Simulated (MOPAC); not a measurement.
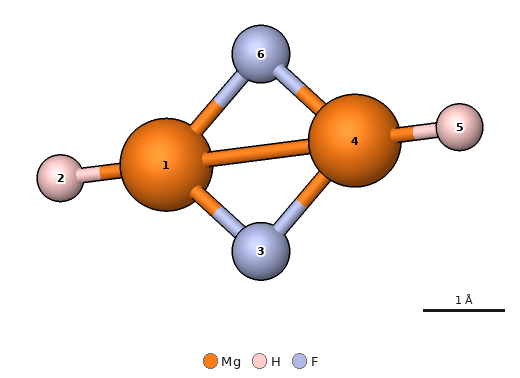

*The structure as given in the input (ball-and-stick view, seen at a tilt; atoms are numbered from 1 in the order of the input). Sticks mark near contacts.*

## Mg₂H₂F₂: property calculation

Mg₂H₂F₂, computed with PM7, closed shell, dispersion built in, COSMO solvent methanol (MOPAC 23.2.5).

The geometry comes from this level: GFN2-xTB.

### Input file (job.mop)
```
PM7 1SCF DAMP=1.0 ITRY=100 BONDS EPS=32.6 DENSITY SINGLET SUPER CAMP-KING PL THREADS=1 AUX(PRECISION=6)
(HMg-mu-F)2, PM7

Mg
H 1 r2
F 1 r3 2 a3
Mg 3 r4 1 a4 2 d4
H 4 r5 3 a5 1 d5
F 4 r6 5 a6 3 d6

r2 1.526577
r3 1.859638
a3 137.265950
r4 1.856387
a4 94.657050
d4 -179.061980
r5 1.526461
a5 137.187390
d5 179.268240
r6 1.857329
a6 137.374040
d6 179.373210
```

Command:
```bash
mopac job.mop
```

### What the program printed
```
MOPAC v23.2.5
PM7 CALCULATION RESULTS

 *  PM7        - The PM7 Hamiltonian to be used
 *  SINGLET    - SPIN STATE DEFINED AS A SINGLET
 *  EPS=32.6   - USE COSMO IMPLICIT SOLVATION MODEL
 *  CAMP,KING- THE CAMP-KING CONVERGER TO BE USED
 *  1SCF       - DO 1 SCF AND THEN STOP
 *  THREADS=1  - MULTI-THREADING NOT USED
 *  ITRY=      - DO A MAXIMUM OF   100 ITERATIONS FOR SCF
 *  DAMP=      - DAMP SCF OSCILLATIONS USING DAMP=  1.00
 *  AUX        - OUTPUT AUXILIARY INFORMATION
 *  DENSITY    - FINAL DENSITY MATRIX TO BE PRINTED
 *  BONDS      - FINAL BOND-ORDER MATRIX TO BE PRINTED
 *  SUPER      - PRINT SUPERDELOCALIZABILITIES
 *  PL         - MONITOR CONVERGENCE IN DENSITY MATRIX
PM7 1SCF DAMP=1.0 ITRY=100 BONDS EPS=32.6 DENSITY SINGLET SUPER CAMP-KING PL THREADS=1 AUX(PRECISION=6) SYMMETRY
 (HMg-mu-F)2, PM7

  ATOM    CHEMICAL      BOND LENGTH      BOND ANGLE     TWIST ANGLE
 NUMBER    SYMBOL       (ANGSTROMS)      (DEGREES)       (DEGREES)
   (I)                     NA:I           NB:NA:I       NC:NB:NA:I       NA    NB    NC
     1      Mg          0.00000000       0.0000000       0.0000000        0     0     0
     2       H          1.52657700  *    0.0000000       0.0000000        1     0     0
     3       F          1.85963800  *  137.2659500  *    0.0000000        1     2     0
     4      Mg          1.85638700  *   94.6570500  * -179.0619800  *     3     1     2
     5       H          1.52646100  *  137.1873900  *  179.2682400  *     4     3     1
     6       F          1.85732900  *  137.3740400  *  179.3732100  *     4     5     3

          CARTESIAN COORDINATES

    NO.       ATOM           X           Y           Z

     1        Mg          0.0000      0.0000      0.0000
     2         H          1.5266      0.0000      0.0000
     3         F         -1.3659      1.2619      0.0000
     4        Mg         -2.7320      0.0054      0.0303
     5         H         -4.2582      0.0110      0.0604
     6         F         -1.3700     -1.2573      0.0205

           Empirical Formula: H2 Mg2 F2  =     6 atoms

      MOLECULAR POINT GROUP   :   D2h

 SINGLET STATE CALCULATION

      RHF CALCULATION, NO. OF DOUBLY OCCUPIED LEVELS = 10

 ITERATION   1 PLS= 0.100E+01 0.000E+00 ENERGY     1653.726630 DELTAE 1553.7266300
 ITERATION   2 PLS= 0.112E+01 0.000E+00 ENERGY     -112.094463 DELTAE-1765.8210929
 ITERATION   3 PLS= 0.930E-01 0.000E+00 ENERGY     -146.262210 DELTAE  -34.1677468
 ITERATION   4 PLS= 0.597E-01 0.000E+00 ENERGY     -223.677952 DELTAE  -77.4157427
 ITERATION   5 PLS= 0.899E-02 0.000E+00 ENERGY     -171.385455 DELTAE   52.2924976
 ITERATION   6 PLS= 0.699E-02 0.000E+00 ENERGY     -171.615023 DELTAE   -0.2295684
 ITERATION   7 PLS= 0.429E-02 0.000E+00 ENERGY     -172.024372 DELTAE   -0.4093491
 ITERATION   8 PLS= 0.127E-02 0.000E+00 ENERGY     -171.776621 DELTAE    0.2477517
 ITERATION   9 PLS= 0.874E-03 0.000E+00 ENERGY     -171.781115 DELTAE   -0.0044947
 ITERATION  10 PLS= 0.635E-03 0.000E+00 ENERGY     -171.796532 DELTAE   -0.0154162
 ITERATION  11 PLS= 0.120E-03 0.000E+00 ENERGY     -171.785778 DELTAE    0.0107532
 ITERATION  12 PLS= 0.651E-04 0.000E+00 ENERGY     -171.785852 DELTAE   -0.0000740
 ITERATION  13 PLS= 0.400E-04 0.000E+00 ENERGY     -171.785986 DELTAE   -0.0001339
 ITERATION   1 PLS= 0.189E-04 0.000E+00 ENERGY     -180.174643 DELTAE -280.1746435
 ITERATION   2 PLS= 0.472E-02 0.000E+00 ENERGY     -180.339636 DELTAE   -0.1649926
 ITERATION   3 PLS= 0.314E-02 0.000E+00 ENERGY     -180.414141 DELTAE   -0.0745052
 ITERATION   4 PLS= 0.217E-02 0.000E+00 ENERGY     -180.607224 DELTAE   -0.1930824
 ITERATION   5 PLS= 0.346E-03 0.000E+00 ENERGY     -180.481477 DELTAE    0.1257464
 ITERATION   6 PLS= 0.282E-03 0.000E+00 ENERGY     -180.481951 DELTAE   -0.0004738
 ITERATION   7 PLS= 0.219E-03 0.000E+00 ENERGY     -180.484261 DELTAE   -0.0023100
 ITERATION   8 PLS= 0.193E-04 0.000E+00 ENERGY     -180.482538 DELTAE    0.0017231
 ITERATION   9 PLS= 0.111E-04 0.000E+00 ENERGY     -180.482542 DELTAE   -0.0000037

 -------------------------------------------------------------------------------
 PM7 1SCF DAMP=1.0 ITRY=100 BONDS EPS=32.6 DENSITY SINGLET SUPER CAMP-KING PL THREADS=1 AUX(PRECISION=6) SYMMETRY
 (HMg-mu-F)2, PM7

     1SCF WAS SPECIFIED, SO BFGS WAS NOT USED
     SCF FIELD WAS ACHIEVED

                              PM7 CALCULATION

          FINAL HEAT OF FORMATION =       -180.48254 KCAL/MOL =    -755.13897 KJ/MOL
          VAN DER WAALS AREA      =        103.27 SQUARE ANGSTROMS

          DIELECTRIC ENERGY       =         -0.39082 EV
          COSMO AREA              =        103.27 SQUARE ANGSTROMS
          COSMO VOLUME            =         85.89 CUBIC ANGSTROMS

          IONIZATION POTENTIAL    =         10.635013 EV
          HOMO LUMO ENERGIES (EV) =        -10.635  2.182
          NO. OF FILLED LEVELS    =         10
          MOLECULAR WEIGHT        =         88.6226         POINT GROUP:  D2h

          MOLECULAR DIMENSIONS (Angstroms)

            Atom       Atom       Distance
            H     5    H     2     5.78510
            F     6    F     3     2.51937
            F     3    H     5     0.02003

          SCF CALCULATIONS        =          2

          WALL-CLOCK TIME         =      0.016 SECONDS
          COMPUTATION TIME        =      0.014 SECONDS

  ATOM    CHEMICAL      BOND LENGTH      BOND ANGLE     TWIST ANGLE
 NUMBER    SYMBOL       (ANGSTROMS)      (DEGREES)       (DEGREES)
   (I)                     NA:I           NB:NA:I       NC:NB:NA:I       NA    NB    NC
     1      Mg          0.00000000       0.0000000       0.0000000        0     0     0
     2       H          1.52657700  *    0.0000000       0.0000000        1     0     0
     3       F          1.85963800  *  137.2659500  *    0.0000000        1     2     0
     4      Mg          1.85638700  *   94.6570500  * -179.0619800  *     3     1     2
     5       H          1.52646100  *  137.1873900  *  179.2682400  *     4     3     1
     6       F          1.85732900  *  137.3740400  *  179.3732100  *     4     5     3

                             CARTESIAN COORDINATES

   1   Mg        0.000000000     0.000000000     0.000000000
   2    H        1.526577000     0.000000000     0.000000000
   3    F       -1.365925396     1.261943463     0.000000000
   4   Mg       -2.732042997     0.005369592     0.030290218
   5    H       -4.258196053     0.010995386     0.060429656
   6    F       -1.370011448    -1.257343497     0.020455166

           Empirical Formula: H2 Mg2 F2  =     6 atoms

      MOLECULAR POINT GROUP   :   D2h

                  EIGENVALUES
 -37.39912 -35.96510 -15.45364 -14.12890 -13.93718 -13.82155 -13.65530 -13.10172
 -12.51074 -10.63501   2.18188   2.67317   2.74193   3.41803   3.90628   5.22832
   6.18315   8.06287

           SUPERDELOCALIZABILITIES

 Mulliken electronegativity:        4.226567
 Parr & Pople absolute hardness:    6.408446
 Schuurmann MO shift alpha:        -4.226567

 Ehomo:                           -10.635013
 Elumo:                             2.181879

  a   n        Dn(r)        De(r)   q(r) - Z(r)

 Mg   1    -0.837341    -0.143974    -1.245820
  F   3    -0.044351    -0.660611    -7.662634
 Mg   4    -0.836815    -0.144153    -1.247769
  F   6    -0.044383    -0.661290    -7.662410

 Total:    -1.762889    -1.610028

  a   n        piS(r)

 Mg   1    -0.093620
  F   3    -0.033992
 Mg   4    -0.093785
  F   6    -0.034035

 Total:    -0.255432

  a   n       homo-1         homo         lumo       lumo+1

 Mg   1    16.668596    17.789592    31.202030    47.282027
  F   3    14.618233     2.062499     6.996178     0.001699
 Mg   4    16.669762    17.794562    31.003181    52.712305
  F   6    15.208692     2.059500     7.017043     0.001448

              NET ATOMIC CHARGES AND DIPOLE CONTRIBUTIONS

  ATOM NO.   TYPE          CHARGE      No. of ELECS.   s-Pop       p-Pop
    1         Mg           0.754183        1.2458     0.80986     0.43596
    2          H          -0.090474        1.0905     1.09047
    3          F          -0.662632        7.6626     1.96460     5.69803
    4         Mg           0.752235        1.2478     0.80937     0.43839
    5          H          -0.090904        1.0909     1.09090
    6          F          -0.662407        7.6624     1.96463     5.69778
 DIPOLE           X         Y         Z       TOTAL
 POINT-CHG.     0.031    -0.001     0.018     0.036
 HYBRID        -0.003    -0.004    -0.031     0.031
 SUM            0.028    -0.005    -0.013     0.031

                     DENSITY MATRIX IS

               S Mg  1   PX Mg  1   PY Mg  1   PZ Mg  1    S  H  2    S  F  3
 ------------------------------------------------------------------------------
  S Mg    1   0.809862
 PX Mg    1   0.233975   0.317969
 PY Mg    1  -0.000038  -0.000073   0.104633
 PZ Mg    1  -0.000044  -0.001216  -0.000729   0.013353
  S  H    2   0.830721   0.477817  -0.000220  -0.001266   1.090474
  S  F    3   0.090428  -0.102428   0.089243  -0.000156  -0.064820   1.964604
 PX  F    3   0.161396  -0.174412   0.258612  -0.000100  -0.014548   0.000397
 PY  F    3  -0.166141   0.271497  -0.154173   0.000460   0.093261   0.072488
 PZ  F    3  -0.000124  -0.000211   0.000299   0.114652  -0.000985  -0.000830
  S Mg    4   0.291025  -0.069815   0.000182   0.000856   0.074594   0.090945
 PX Mg    4   0.069738   0.033069  -0.000118   0.000367   0.125547   0.103209
 PY Mg    4  -0.000159  -0.000109  -0.039713   0.000424  -0.000310   0.089557
 PZ Mg    4  -0.000487  -0.000790   0.000435   0.013438  -0.002023  -0.002447
  S  H    5   0.074742  -0.125868   0.000189   0.000607  -0.160749  -0.064815
  S  F    6   0.090525  -0.102715  -0.088972   0.001291  -0.064784  -0.018854
 PX  F    6   0.162180  -0.176071  -0.258702   0.004051  -0.014824  -0.000148
 PY  F    6   0.165910  -0.271620  -0.152535   0.003852  -0.093307  -0.044085
 PZ  F    6  -0.002802   0.004180   0.004050   0.114732   0.000515   0.000298

              PX  F  3   PY  F  3   PZ  F  3    S Mg  4   PX Mg  4   PY Mg  4
 ------------------------------------------------------------------------------
 PX  F    3   1.866712
 PY  F    3  -0.000496   1.844796
 PZ  F    3   0.001354   0.001666   1.986521
  S Mg    4  -0.162053  -0.166155   0.003550   0.809374
 PX Mg    4  -0.176210  -0.272444   0.006685  -0.233558   0.318857
 PY Mg    4  -0.259890  -0.153404   0.006053   0.000734  -0.000534   0.105878
 PZ Mg    4   0.006412   0.006314   0.115531   0.005489  -0.005537  -0.000745
  S  H    5   0.014714   0.092876  -0.001363   0.830388  -0.478226   0.001345
  S  F    6   0.000001   0.044020  -0.000413   0.090887   0.102690  -0.089859
 PX  F    6   0.011699   0.000291  -0.000259  -0.161554  -0.173974   0.259867
 PY  F    6   0.000012   0.106354  -0.001168   0.167004   0.272499  -0.155642
 PZ  F    6  -0.000266  -0.000765  -0.013433   0.000868   0.002263  -0.001708

              PZ Mg  4    S  H  5    S  F  6   PX  F  6   PY  F  6   PZ  F  6
 ------------------------------------------------------------------------------
 PZ Mg    4   0.013656
  S  H    5   0.009572   1.090904
  S  F    6  -0.000977  -0.064796   1.964627
 PX  F    6   0.002138   0.014397   0.000051   1.866767
 PY  F    6  -0.001918  -0.093158  -0.072543   0.000323   1.844474
 PZ  F    6   0.115510   0.000132   0.000340   0.001354   0.000619   1.986539

          ATOMIC ORBITAL ELECTRON POPULATIONS

     Atom    s        px        py        pz
    1 Mg   0.80986   0.31797   0.10463   0.01335
    2  H   1.09047
    3  F   1.96460   1.86671   1.84480   1.98652
    4 Mg   0.80937   0.31886   0.10588   0.01366
    5  H   1.09090
    6  F   1.96463   1.86677   1.84447   1.98654

          BONDING CONTRIBUTION OF EACH M.O.

  0.2559  0.1052  1.0893  0.5029  0.5219  0.0799  0.0270  0.3883  1.5358  1.9520
 -1.4958 -0.0271 -0.0800 -0.3224 -0.4659 -0.9324 -1.4410 -1.6934

            (VALENCIES)   BOND ORDERS

     1 Mg     (1.614)     2  H 0.918     6  F 0.289     3  F 0.288     4 Mg 0.097     5  H 0.021

     2  H     (0.992)     1 Mg 0.918     5  H 0.026     4 Mg 0.021     6  F 0.013     3  F 0.013

     3  F     (0.621)     4 Mg 0.291     1 Mg 0.288     6  F 0.016     2  H 0.013     5  H 0.013

     4 Mg     (1.618)     5  H 0.918     3  F 0.291     6  F 0.291     1 Mg 0.097     2  H 0.021

     5  H     (0.992)     4 Mg 0.918     2  H 0.026     1 Mg 0.021     6  F 0.013     3  F 0.013

     6  F     (0.621)     4 Mg 0.291     1 Mg 0.289     3  F 0.016     2  H 0.013     5  H 0.013

 *                    *
 * JOB ENDED NORMALLY *
 *                    *

 TOTAL JOB TIME:             0.02 SECONDS

 == MOPAC DONE ==
```

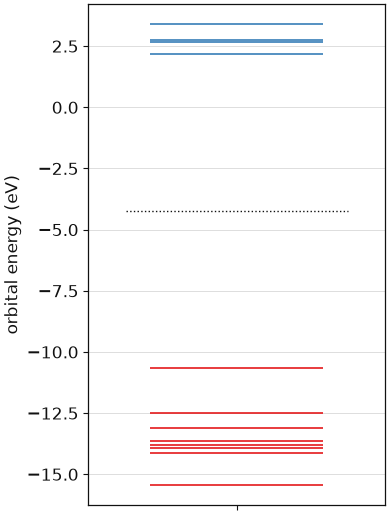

*Orbital energies near the frontier; the dotted line parts filled from empty levels, and levels within 0.02 eV of each other stand side by side.*

Highest filled −10.64 eV, lowest empty 2.18 eV, 12.82 eV apart.

### Results in brief

- outcome: converged
- heat of formation: −180.48 kcal/mol
- basis functions: 18
- HOMO: −10.63 eV
- LUMO: 2.18 eV
- dipole moment: 0.03 D
- hardware: 1 thread of Arm Neoverse N1, 98 GiB of memory available, shared host
- peak memory: 0.12 GiB

### Notes

Settings chosen away from the usual ones: converger; damp; itry. MOPAC's energies along a path are heats of formation.
